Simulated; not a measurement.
System: CmBi (slab).

```xyz
8
Lattice="4.5821 0.0000 0.0000 0.0000 4.5821 0.0000 0.0000 0.0000 24.7202" Properties=species:S:1:pos:R:3 pbc="T T T"
Cm    0.0000    0.0000    7.5001
Bi    2.2911    2.2911    7.5001
Cm    2.2911    2.2911   10.7402
Bi    0.0000    0.0000   10.7402
Cm    0.0000    0.0000   13.9800
Bi    2.2911    2.2911   13.9800
Cm    2.2911    2.2911   17.2201
Bi    0.0000    0.0000   17.2201
```

Built by placing these elements on a known structure type; not relaxed (largest force 0.6 eV/Å); the SCF solution may not be the lowest one; Hubbard U of 4 eV on Cm f only; spin-polarised.

All numbers below come from an electronic-structure code, DFT PBE+U, scalar-relativistic, plane waves, PAW.

Question: Predict the valence pseudo-density, electron localisation function and spin density between the atoms.

Answer: Cm–Bi (3.24 Å): ρ is about 0.21 e/Å³ halfway; the ELF is about 0.30 at the midpoint: no localised pair shows between them.
The largest spin moments sit on Cm: +7.0 μB (×4) in one cell of 8 atoms, with smaller moments on Bi (up to −0.12 μB): parallel moments (a ferromagnetic arrangement) in this solution. The cell of the calculation (8 atoms) carries 28.1 μB of net spin moment.

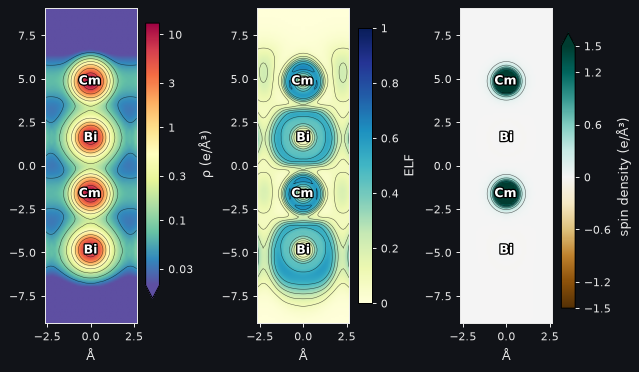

Computed valence pseudo-density, electron localisation function and spin density on the (010) plane of the calculation cell, a cut from vacuum to vacuum, in this order. 

In a PAW calculation such maps are meaningful between the atoms, not at the nuclei.

Run time: the PBE+U single point behind this (8 atoms in its input) took 51 s on 4 threads of Intel Xeon Platinum 8259CL (Skylake/Cascade Lake), with a peak memory of 1.9 GiB. Command: `dft run input.yaml --threads 4 --pin off --max-ram 10240MiB --backend cpu --events-out ev --progress --plain --runs-dir out`. The host was shared with other jobs. The program was a development build.
